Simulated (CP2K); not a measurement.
# CH7BSi (SMILES CB[SiH3]) at GFN1-xTB

Aim: the energy change on altering one bond length of CH7BSi at GFN1-xTB, from 2 runs. 

The results are computed with CP2K 2026.2.

4 further runs of the same task are left out: 4 set aside as unsound or not needed.

### 1 The molecule

CH7BSi has 10 atoms, charge 0, and is taken as a singlet. As SMILES, `CB[SiH3]`. Geometry: relaxed at PBE0-D4/def2-TZVP.

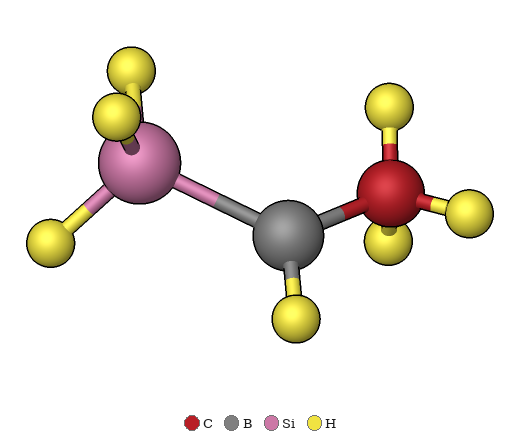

The structure, seen from a chosen angle (carbon red, boron grey, silicon pink, hydrogen yellow).

### 2 A single-point energy at GFN1-xTB

Input file calc.inp:

```
&GLOBAL
    PROJECT_NAME calc
    RUN_TYPE ENERGY
    PRINT_LEVEL MEDIUM
&END GLOBAL

&FORCE_EVAL
    METHOD QS
    &DFT
        CHARGE 0
        MULTIPLICITY 1
        &QS
            METHOD XTB
            EPS_DEFAULT 1.0E-10
            &XTB
                GFN_TYPE 1
                CHECK_ATOMIC_CHARGES F
            &END XTB
        &END QS
        &POISSON
            PERIODIC NONE
            POISSON_SOLVER ANALYTIC
        &END POISSON
        ! self-consistent field
        &SCF
            SCF_GUESS ATOMIC
            EPS_SCF 1.0E-06
            MAX_SCF 150
            ADDED_MOS 2
            &DIAGONALIZATION
                ALGORITHM STANDARD
            &END DIAGONALIZATION
            &MIXING
                METHOD BROYDEN_MIXING
                ALPHA 0.4
                NBUFFER 8
            &END MIXING
            &SMEAR ON
                METHOD FERMI_DIRAC
                ELECTRONIC_TEMPERATURE [K] 300
            &END SMEAR
        &END SCF
        ! extra output
        &PRINT
            &MOMENTS
                PERIODIC F
                REFERENCE COM
                MAX_MOMENT 1
            &END MOMENTS
            &MO ON
                ENERGIES T
                OCCUPATION_NUMBERS T
                NDIGITS 6
                &EACH
                    QS_SCF 0
                &END EACH
                ADD_LAST NUMERIC
            &END MO
            &HIRSHFELD OFF
            &END HIRSHFELD
        &END PRINT
    &END DFT
    &SUBSYS
        ! box in angstrom
        &CELL
            ABC [angstrom] 16.4 16.1 16
            PERIODIC NONE
        &END CELL
        &COORD
            C      6.894450     9.345950     7.221600
            B      8.094350     8.371250     7.108600
            Si     8.996450     7.487850     8.683300
            H      6.023950     8.678450     7.082300
            H      6.824450    10.083150     6.418500
            H      6.753750     9.825050     8.191900
            H      8.499150     8.082750     6.014800
            H      9.136550     6.016850     8.484000
            H      8.307250     7.716750     9.985200
            H     10.376050     8.050150     8.797800
        &END COORD
    &END SUBSYS
&END FORCE_EVAL
```

Started as:

```
OMP_NUM_THREADS=1 cp2k.psmp calc.inp > calc.out
```

The log of the run:

```text
CP2K| version string:                                       CP2K version 2026.2
[...]
 GLOBAL| Method name                                                        CP2K
[...]
 GLOBAL| Run type                                                         ENERGY
[...]
                             - Atoms:                                         10
[...]
                             - Spherical basis functions:                     31
[...]
 Number of electrons:                                                         18
[...]
     1 NoMix/Diag. 0.40E+00    0.0     0.22865774        -9.1116303323 -9.11E+00
[...]
    46 Broy./Diag. 0.40E+00    0.0     0.00000035        -9.1202099145 -8.36E-08
  *** SCF run converged in    46 steps ***
[...]
  Fermi energy:                                                -0.34768006119916
[...]
 TB_DIPOLE| Moment [Debye]         -0.83842800       0.49244706      -0.50599347
 TB_DIPOLE| Derivative [a.u.]       0.00000000       0.00000000       0.00000000
[...]
 ENERGY| Total FORCE_EVAL ( QS ) energy [hartree]             -9.120209914468704
[...]
```

Run time: 0.3 s. Hardware: 1 thread of Arm Neoverse V2, shared host.

### 3 The distorted shape at the same level

Input file gas.inp:

```
&GLOBAL
    PROJECT_NAME gas
    RUN_TYPE ENERGY
    PRINT_LEVEL MEDIUM
&END

&FORCE_EVAL
    METHOD QUICKSTEP
    &DFT
        ! Quickstep
        &QS
            METHOD XTB
            EPS_DEFAULT 1.0E-10
            &XTB
                GFN_TYPE 1
                CHECK_ATOMIC_CHARGES F
            &END
        &END
        &POISSON
            PERIODIC NONE
            POISSON_SOLVER ANALYTIC
        &END
        &SCF
            SCF_GUESS ATOMIC
            EPS_SCF 1.0E-06
            MAX_SCF 150
            ADDED_MOS 2
            &DIAGONALIZATION
                ALGORITHM STANDARD
            &END
            &MIXING
                METHOD BROYDEN_MIXING
                ALPHA 0.4
                NBUFFER 8
            &END
            &SMEAR ON
                METHOD FERMI_DIRAC
                ELECTRONIC_TEMPERATURE [K] 300
            &END
        &END
        ! extra output
        &PRINT
            &MOMENTS
                PERIODIC F
                REFERENCE COM
                MAX_MOMENT 1
            &END
            &MO ON
                ENERGIES T
                OCCUPATION_NUMBERS T
                NDIGITS 6
                &EACH
                    QS_SCF 0
                &END
                ADD_LAST NUMERIC
            &END
            &HIRSHFELD OFF
            &END
        &END
    &END
    ! structure
    &SUBSYS
        &CELL
            ABC 16.4 16.1 16.8
            PERIODIC NONE
        &END
        &COORD
            C      6.894450     9.345950     8.059112
            B      8.094350     8.371250     7.946112
            Si     8.996450     7.487850     9.520812
            H      6.023950     8.678450     7.919812
            H      6.824450    10.083150     7.256012
            H      6.753750     9.825050     9.029412
            H      8.822984     7.851954     5.977288
            H      9.136550     6.016850     9.321512
            H      8.307250     7.716750    10.822712
            H     10.376050     8.050150     9.635312
        &END
    &END
&END
```

Started as:

```
OMP_NUM_THREADS=1 cp2k.psmp -i gas.inp > gas.out 2>&1
```

The log of the run:

```text
CP2K| version string:                                       CP2K version 2026.2
[...]
 GLOBAL| Method name                                                        CP2K
[...]
 GLOBAL| Run type                                                         ENERGY
[...]
                             - Atoms:                                         10
[...]
                             - Spherical basis functions:                     31
[...]
 Number of electrons:                                                         18
[...]
     1 NoMix/Diag. 0.40E+00    0.0     1.39810123        -8.9624720968 -8.96E+00
[...]
    50 Broy./Diag. 0.40E+00    0.0     0.00000034        -9.0264554920 -7.42E-07
  *** SCF run converged in    50 steps ***
[...]
  Fermi energy:                                                -0.35456854107439
[...]
 TB_DIPOLE| Moment [Debye]         -1.27699854       0.81015031       0.81052335
 TB_DIPOLE| Derivative [a.u.]       0.00000000       0.00000000       0.00000000
[...]
 ENERGY| Total FORCE_EVAL ( QS ) energy [hartree]             -9.026455492014836
[...]
```

Run time: 0.3 s. Hardware: 1 thread of Arm Neoverse V2, shared host.

### 4 Outcome

Level: GFN1-xTB.

| quantity | value |
| --- | --- |
| first shape: total energy | -9.12021 Eh |
| first shape: dipole moment (from atomic charges alone) | 1.10 D |
| first shape: HOMO energy | -11.39 eV |
| first shape: LUMO energy | -8.56 eV |
| first shape: HOMO–LUMO gap | 2.83 eV |
| first shape: dispersion energy | -6.71 kJ/mol |
| distorted shape: total energy | -9.02646 Eh |
| distorted shape: dipole moment (from atomic charges alone) | 1.72 D |
| distorted shape: HOMO energy | -10.81 eV |
| distorted shape: LUMO energy | -8.75 eV |
| distorted shape: HOMO–LUMO gap | 2.06 eV |
| distorted shape: dispersion energy | -7.57 kJ/mol |
| energy change with the B2–H7 bond stretched from 1.201 to 2.163 Å | 2.551 eV |

**Reading.** One bond (distorted shape) is far stretched, which a spin-restricted single reference describes badly. With the B2–H7 bond stretched from 1.201 to 2.163 Å the energy rises by 2.55 eV (246 kJ/mol). The first shape isn't relaxed at this level, so the change isn't measured from a minimum. A restricted reference can't describe the breaking bond well at this length. The dipole (first shape) comes from point charges on the atoms alone, without atomic dipoles, so it is partial. The dipole (distorted shape) comes from point charges on the atoms alone, without atomic dipoles, so it is partial.
